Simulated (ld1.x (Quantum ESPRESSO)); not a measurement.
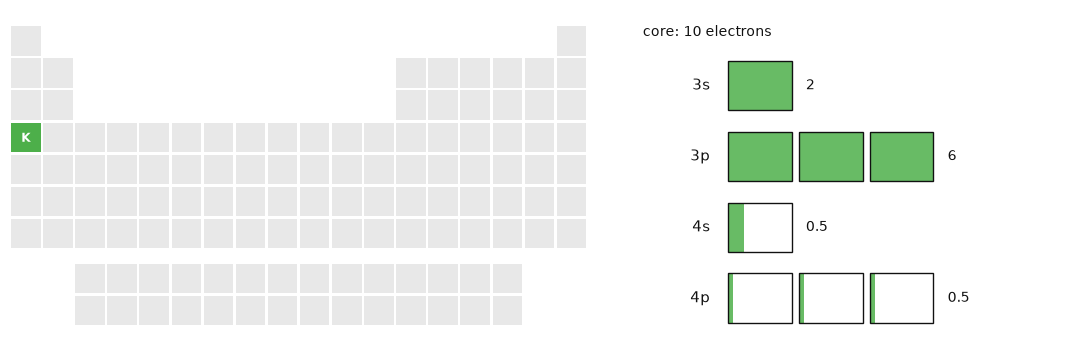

Left, the place of potassium in the periodic table; right, the valence shells of the reference configuration: a box for each of the 2l + 1 orbitals, shaded by the share of the shell that is filled, with the electron count at the right.

Run report: K, pseudopotential generation (part 1 of 2)

- system: potassium (K, Z = 19), core [Ne], reference valence 3s2 3p6 4s0.5 4p0.5, valence charge 9.
- method: PAW potential, revPBE, fully relativistic, made with ld1.x (Quantum ESPRESSO) 7.5

### The program's output
```
     Program LD1 v.7.5
     --------------------------- All-electron run ----------------------------

     K
     dirac relativistic calculation

     atomic number is 19.00
     dft =REVPBE   lsd =0 sic =0 latt =0  beta=0.20 tr2=1.0E-14
     Exchange-correlation= REVPBE
                           (   1   4   4   4   0   0   0)
     mesh =1165 r(mesh) = 100.03909 a.u. xmin = -7.00 dx = 0.01250
     1 Ry =  13.60569312 eV, c = 137.03599908

     n l j   nl                  e(Ry)          e(Ha)          e(eV)
     Spin orbit split results
     1 0 0.5 1S 1( 2.00)      -258.9406      -129.4703     -3523.0668
     2 0 0.5 2S 1( 2.00)       -26.0358       -13.0179      -354.2350
     2 1 0.5 2P 1( 2.00)       -20.7795       -10.3897      -282.7190
     2 1 1.5 2P 1( 4.00)       -20.5669       -10.2835      -279.8273
     3 0 0.5 3S 1( 2.00)        -2.6567        -1.3284       -36.1464
     3 1 0.5 3P 1( 2.00)        -1.4518        -0.7259       -19.7526
     3 1 1.5 3P 1( 4.00)        -1.4323        -0.7161       -19.4868
     4 0 0.5 4S 1( 0.50)        -0.1922        -0.0961        -2.6153
     4 1 0.5 4P 1( 0.17)        -0.0826        -0.0413        -1.1240
     4 1 1.5 4P 1( 0.33)        -0.0821        -0.0410        -1.1170
     Averaged results
     1 0     1S 1( 2.00)      -258.9406      -129.4703     -3523.0668
     2 0     2S 1( 2.00)       -26.0358       -13.0179      -354.2350
     2 1     2P 1( 6.00)       -20.6378       -10.3189      -280.7912
     3 0     3S 1( 2.00)        -2.6567        -1.3284       -36.1464
     3 1     3P 1( 6.00)        -1.4388        -0.7194       -19.5754
     4 0     4S 1( 0.50)        -0.1922        -0.0961        -2.6153
     4 1     4P 1( 0.50)        -0.0823        -0.0411        -1.1193

     final scf error:  6.7E-15 reached in  27 iterations

     Etot =   -1204.363215 Ry,    -602.181607 Ha,  -16386.196307 eV

     Ekin =    1212.713843 Ry,     606.356922 Ha,   16499.812396 eV
     Encl =   -2866.036031 Ry,   -1433.018015 Ha,  -38994.406715 eV
     Eh   =     515.906053 Ry,     257.953027 Ha,    7019.259440 eV
     Exc  =     -66.947080 Ry,     -33.473540 Ha,    -910.861428 eV

     normalization and overlap integrals

     s(1S/1S) =  1.000000  <r> =   0.0810  <r2> =    0.0088  r(max) =   0.0533
     s(2S/2S) =  1.000000  <r> =   0.3873  <r2> =    0.1779  r(max) =   0.3184
     s(2P/2P) =  1.000000  <r> =   0.3488  <r2> =    0.1509  r(max) =   0.2607
     s(2P/2P) =  1.000000  <r> =   0.3512  <r2> =    0.1529  r(max) =   0.2640
     s(3S/3S) =  1.000000  <r> =   1.2680  <r2> =    1.8613  r(max) =   1.0839
     s(3P/3P) =  1.000000  <r> =   1.4252  <r2> =    2.4125  r(max) =   1.1538
     s(3P/3P) =  1.000000  <r> =   1.4338  <r2> =    2.4417  r(max) =   1.1538
     s(4S/4S) =  1.000000  <r> =   5.0413  <r2> =   29.3670  r(max) =   4.2336
     s(4P/4P) =  1.000000  <r> =   7.0335  <r2> =   57.3721  r(max) =   5.8595
     s(4P/4P) =  1.000000  <r> =   7.0593  <r2> =   57.7815  r(max) =   5.8595

     ------------------------ End of All-electron run ------------------------

     --------------------- Generating PAW atomic setup --------------------

      Generating local potential from pseudized AE potential:
      Matching radius rcloc =   2.1500

      Local pseudo, rcloc= 2.129 Estimated cut-off energy=     5.49 Ry

      Computing core charge for nlcc:

       r > 2.16 : true rho core
      Core charge pseudized with two Bessel functions
      Integrated core pseudo-charge :   0.00

     Fully relativistic calculation: |psi|^2

     Wfc 3S LC norm =  0.99986487 SC norm =  0.00013498 missing  0.00000014
     Speed at rcutus      0.322 a.u.,  v/c =  0.002347,  (v/c)^2 = -0.00000551

     Wfc 4S LC norm =  0.99999055 SC norm =  0.00000829 missing  0.00000116
     Speed at rcutus      0.268 a.u.,  v/c =  0.001955,  (v/c)^2 =  0.00000382

     Wfc 3P LC norm =  0.99989179 SC norm =  0.00010808 missing  0.00000014
     Speed at rcutus      0.248 a.u.,  v/c =  0.001810,  (v/c)^2 = -0.00000328

     Wfc 3P LC norm =  0.99989284 SC norm =  0.00010657 missing  0.00000059
     Speed at rcutus      0.244 a.u.,  v/c =  0.001783,  (v/c)^2 = -0.00000318

     Wfc 4P LC norm =  0.99999536 SC norm =  0.00000373 missing  0.00000090
     Speed at rcutus      0.099 a.u.,  v/c =  0.000722,  (v/c)^2 =  0.00000052

     Wfc 4P LC norm =  0.99999539 SC norm =  0.00000308 missing  0.00000154
     Speed at rcutus      0.096 a.u.,  v/c =  0.000702,  (v/c)^2 =  0.00000049
      Wfc-us  3S rcutus= 2.473  Estimated cut-off energy=     9.14 Ry
      Wfc-us  4S rcutus= 2.473  Estimated cut-off energy=    18.89 Ry
      Wfc-us  3P rcutus= 2.353  Estimated cut-off energy=    15.15 Ry
      Wfc-us  3P rcutus= 2.353  Estimated cut-off energy=    15.13 Ry
      Wfc-us  4P rcutus= 2.353  Estimated cut-off energy=    28.21 Ry
      Wfc-us  4P rcutus= 2.353  Estimated cut-off energy=    28.13 Ry
      Wfc-us  3D rcutus= 2.076  Estimated cut-off energy=    25.81 Ry
      Wfc-us  3D rcutus= 2.076  Estimated cut-off energy=    25.81 Ry
      Wfc-us  3D rcutus= 2.076  Estimated cut-off energy=    32.25 Ry
      Wfc-us  3D rcutus= 2.076  Estimated cut-off energy=    32.21 Ry

     Required augmentation: BESSEL   radius:    1.500000
     Suggested rho cutoff for augmentation:  44.12 Ry

     Estimated PAW energy = -113.146839 Ryd

     The PAW screened D coefficients
    -0.09894     0.94094     0.00000     0.00000     0.00000     0.00000
     0.00000     0.00000     0.00000     0.00000
     0.94094     0.44449     0.00000     0.00000     0.00000     0.00000
     0.00000     0.00000     0.00000     0.00000
     0.00000     0.00000    -0.89401     0.00000    -0.03893     0.00000
     0.00000     0.00000     0.00000     0.00000
     0.00000     0.00000     0.00000    -0.86737     0.00000    -0.03847
     0.00000     0.00000     0.00000     0.00000
     0.00000     0.00000    -0.03893     0.00000    -0.04956     0.00000
     0.00000     0.00000     0.00000     0.00000
     0.00000     0.00000     0.00000    -0.03847     0.00000    -0.04632
     0.00000     0.00000     0.00000     0.00000
     0.00000     0.00000     0.00000     0.00000     0.00000     0.00000
    -0.18086     0.00000    -0.18602     0.00000
     0.00000     0.00000     0.00000     0.00000     0.00000     0.00000
     0.00000    -0.18057     0.00000    -0.18579
     0.00000     0.00000     0.00000     0.00000     0.00000     0.00000
    -0.18602     0.00000    -0.16518     0.00000
     0.00000     0.00000     0.00000     0.00000     0.00000     0.00000
     0.00000    -0.18579     0.00000    -0.16502

     The PAW descreened D coefficients (US)
     1.44050    -0.41487     0.00000     0.00000     0.00000     0.00000
     0.00000     0.00000     0.00000     0.00000
    -0.41487    -0.64811     0.00000     0.00000     0.00000     0.00000
     0.00000     0.00000     0.00000     0.00000
     0.00000     0.00000     1.48345     0.00000    -0.20325     0.00000
     0.00000     0.00000     0.00000     0.00000
     0.00000     0.00000     0.00000     1.45664     0.00000    -0.18996
     0.00000     0.00000     0.00000     0.00000
     0.00000     0.00000    -0.20325     0.00000    -0.21802     0.00000
     0.00000     0.00000     0.00000     0.00000
     0.00000     0.00000     0.00000    -0.18996     0.00000    -0.20503
     0.00000     0.00000     0.00000     0.00000
     0.00000     0.00000     0.00000     0.00000     0.00000     0.00000
     0.23997     0.00000     0.39132     0.00000
     0.00000     0.00000     0.00000     0.00000     0.00000     0.00000
     0.00000     0.23886     0.00000     0.39000
     0.00000     0.00000     0.00000     0.00000     0.00000     0.00000
     0.39132     0.00000     0.61856     0.00000
     0.00000     0.00000     0.00000     0.00000     0.00000     0.00000
     0.00000     0.39000     0.00000     0.61679

     ------------------- End of pseudopotential generation -------------------

     --------------------------- All-electron run ----------------------------

     K
     dirac relativistic calculation

     atomic number is 19.00
     dft = SLA  PW   REVX PBC   lsd =0 sic =0 latt =0  beta=0.20 tr2=1.0E-14
     Exchange-correlation=  SLA  PW   REVX PBC
                           (   1   4   4   4   0   0   0)
     mesh =1165 r(mesh) = 100.03909 a.u. xmin = -7.00 dx = 0.01250
     1 Ry =  13.60569312 eV, c = 137.03599908

     n l j   nl                  e(Ry)          e(Ha)          e(eV)
     Spin orbit split results
     1 0 0.5 1S 1( 2.00)      -258.9406      -129.4703     -3523.0668
     2 0 0.5 2S 1( 2.00)       -26.0358       -13.0179      -354.2350
     2 1 0.5 2P 1( 2.00)       -20.7795       -10.3897      -282.7190
     2 1 1.5 2P 1( 4.00)       -20.5669       -10.2835      -279.8273
     3 0 0.5 3S 1( 2.00)        -2.6567        -1.3284       -36.1464
     3 1 0.5 3P 1( 2.00)        -1.4518        -0.7259       -19.7526
     3 1 1.5 3P 1( 4.00)        -1.4323        -0.7161       -19.4868
     4 0 0.5 4S 1( 0.50)        -0.1922        -0.0961        -2.6153
     4 1 0.5 4P 1( 0.17)        -0.0826        -0.0413        -1.1240
     4 1 1.5 4P 1( 0.33)        -0.0821        -0.0410        -1.1170
     Averaged results
     1 0     1S 1( 2.00)      -258.9406      -129.4703     -3523.0668
     2 0     2S 1( 2.00)       -26.0358       -13.0179      -354.2350
     2 1     2P 1( 6.00)       -20.6378       -10.3189      -280.7912
     3 0     3S 1( 2.00)        -2.6567        -1.3284       -36.1464
     3 1     3P 1( 6.00)        -1.4388        -0.7194       -19.5754
     4 0     4S 1( 0.50)        -0.1922        -0.0961        -2.6153
     4 1     4P 1( 0.50)        -0.0823        -0.0411        -1.1193

     final scf error:  6.7E-15 reached in  27 iterations

     Etot =   -1204.363215 Ry,    -602.181607 Ha,  -16386.196307 eV

     Ekin =    1212.713843 Ry,     606.356922 Ha,   16499.812396 eV
     Encl =   -2866.036031 Ry,   -1433.018015 Ha,  -38994.406715 eV
     Eh   =     515.906053 Ry,     257.953027 Ha,    7019.259440 eV
     Exc  =     -66.947080 Ry,     -33.473540 Ha,    -910.861428 eV

     normalization and overlap integrals

     s(1S/1S) =  1.000000  <r> =   0.0810  <r2> =    0.0088  r(max) =   0.0533
     s(2S/2S) =  1.000000  <r> =   0.3873  <r2> =    0.1779  r(max) =   0.3184
     s(2P/2P) =  1.000000  <r> =   0.3488  <r2> =    0.1509  r(max) =   0.2607
     s(2P/2P) =  1.000000  <r> =   0.3512  <r2> =    0.1529  r(max) =   0.2640
     s(3S/3S) =  1.000000  <r> =   1.2680  <r2> =    1.8613  r(max) =   1.0839
     s(3P/3P) =  1.000000  <r> =   1.4252  <r2> =    2.4125  r(max) =   1.1538
     s(3P/3P) =  1.000000  <r> =   1.4338  <r2> =    2.4417  r(max) =   1.1538
     s(4S/4S) =  1.000000  <r> =   5.0413  <r2> =   29.3670  r(max) =   4.2336
     s(4P/4P) =  1.000000  <r> =   7.0335  <r2> =   57.3721  r(max) =   5.8595
     s(4P/4P) =  1.000000  <r> =   7.0593  <r2> =   57.7815  r(max) =   5.8595

     ------------------------ End of All-electron run ------------------------

     Computing logarithmic derivative in   2.71646
     Computing logarithmic derivative in   2.71646
     Computing the partial wave expansion
     R is outside the sphere for l=    0 j= 0.50
     R is outside the sphere for l=    0 j= 0.50
     R is outside the sphere for l=    1 j= 0.50
     R is outside the sphere for l=    1 j= 0.50
     R is outside the sphere for l=    1 j= 1.50
     R is outside the sphere for l=    1 j= 1.50
     R is outside the sphere for l=    2 j= 1.50
     R is outside the sphere for l=    2 j= 1.50
     R is outside the sphere for l=    2 j= 2.50
     R is outside the sphere for l=    2 j= 2.50

     ---------------------- Testing the pseudopotential ----------------------

     K
     dirac relativistic calculation

     atomic number is 19.00   valence charge is  9.00
     dft = SLA  PW   REVX PBC   lsd =0 sic =0 latt =0  beta=0.20 tr2=1.0E-14
     mesh =1165 r(mesh) = 100.03909 xmin = -7.00 dx = 0.01250

     n l  j  nl             e AE (Ry)       e PS (Ry)    De AE-PS (Ry)
     1 0 0.5 3S   1( 2.00)       -2.65671       -2.65671       -0.00000
     2 1 0.5 3P   1( 2.00)       -1.45179       -1.45179       -0.00001
     2 1 1.5 3P   1( 4.00)       -1.43225       -1.43225       -0.00000
     2 0 0.5 4S   1( 0.50)       -0.19222       -0.19222        0.00000
     3 1 0.5 4P   1( 0.17)       -0.08262       -0.08262       -0.00000
     3 1 1.5 4P   1( 0.33)       -0.08210       -0.08210        0.00000

     eps = 4.6E-15  iter =  4

     Etot =   -1204.363215 Ry,    -602.181607 Ha,  -16386.196307 eV
     Etotps =  -113.146825 Ry,     -56.573412 Ha,   -1539.440973 eV

     Ekin =      69.608036 Ry,      34.804018 Ha,     947.065581 eV
     Encl =    -160.900606 Ry,     -80.450303 Ha,   -2189.164268 eV
     Ehrt =      45.092839 Ry,      22.546420 Ha,     613.519330 eV
     Ecxc =     -66.947094 Ry,     -33.473547 Ha,    -910.861617 eV
     (Ecc =      -0.000083 Ry,      -0.000042 Ha,      -0.001132 eV)

     ---------------------- End of pseudopotential test ----------------------
```

### Output of the test run (extracts)
```
     ---------------------- Testing the pseudopotential ----------------------

     K
     dirac relativistic calculation

     atomic number is 19.00   valence charge is  9.00
     dft =SLA  PW   REVX PBC   lsd =0 sic =0 latt =0  beta=0.20 tr2=1.0E-14
     mesh =1165 r(mesh) = 100.03909 xmin = -7.00 dx = 0.01250

     n l  j  nl             e AE (Ry)       e PS (Ry)    De AE-PS (Ry)
     1 0 0.5 3S   1( 2.00)       -2.65671       -2.65671       -0.00000
     2 1 0.5 3P   1( 2.00)       -1.45179       -1.45179       -0.00001
     2 1 1.5 3P   1( 4.00)       -1.43225       -1.43225       -0.00000
     2 0 0.5 4S   1( 0.50)       -0.19222       -0.19222        0.00000
     3 1 0.5 4P   1( 0.17)       -0.08262       -0.08262       -0.00000
     3 1 1.5 4P   1( 0.33)       -0.08210       -0.08210        0.00000

     eps = 4.6E-15  iter =  4

     Etot =   -1204.363215 Ry,    -602.181607 Ha,  -16386.196307 eV
     Etotps =  -113.146825 Ry,     -56.573412 Ha,   -1539.440973 eV

     Ekin =      69.608036 Ry,      34.804018 Ha,     947.065581 eV
     Encl =    -160.900606 Ry,     -80.450303 Ha,   -2189.164268 eV
     Ehrt =      45.092839 Ry,      22.546420 Ha,     613.519330 eV
     Ecxc =     -66.947094 Ry,     -33.473547 Ha,    -910.861617 eV
     (Ecc =      -0.000083 Ry,      -0.000042 Ha,      -0.001132 eV)

     ---------------------- End of pseudopotential test ----------------------

     ---------------------- Testing the pseudopotential ----------------------

     K
     dirac relativistic calculation

     atomic number is 19.00   valence charge is  9.00
     dft =SLA  PW   REVX PBC   lsd =0 sic =0 latt =0  beta=0.20 tr2=1.0E-14
     mesh =1165 r(mesh) = 100.03909 xmin = -7.00 dx = 0.01250

     n l  j  nl             e AE (Ry)       e PS (Ry)    De AE-PS (Ry)
     1 0 0.5 3S   1( 2.00)       -2.60167       -2.60167        0.00001
     2 1 0.5 3P   1( 2.00)       -1.39744       -1.39744        0.00000
     2 1 1.5 3P   1( 4.00)       -1.37794       -1.37794        0.00000
     2 0 0.5 4S   1( 1.00)       -0.16721       -0.16721       -0.00000
     3 1 0.5 4P   1( 0.00)       -0.06034       -0.06034       -0.00000
     3 1 1.5 4P   1( 0.00)       -0.05985       -0.05985       -0.00000

     eps = 7.0E-15  iter =  8

     Etot =   -1204.417579 Ry,    -602.208790 Ha,  -16386.935976 eV
     Etotps =  -113.201191 Ry,     -56.600595 Ha,   -1540.180665 eV
     dEtot_ae =      -0.054365 Ry
     dEtot_ps =      -0.054366 Ry,   Delta E=       0.000002 Ry

     Ekin =      69.659155 Ry,      34.829577 Ha,     947.761082 eV
     Encl =    -161.443311 Ry,     -80.721656 Ha,   -2196.548151 eV
     Ehrt =      45.561879 Ry,      22.780940 Ha,     619.900949 eV
     Ecxc =     -66.978914 Ry,     -33.489457 Ha,    -911.294544 eV
     (Ecc =      -0.000083 Ry,      -0.000042 Ha,      -0.001132 eV)

     ---------------------- End of pseudopotential test ----------------------
```

(Continued in part 2.) Outcome of the run: generated.

The run behind this took 2.4 s (wall time) on one thread (processor not recorded).
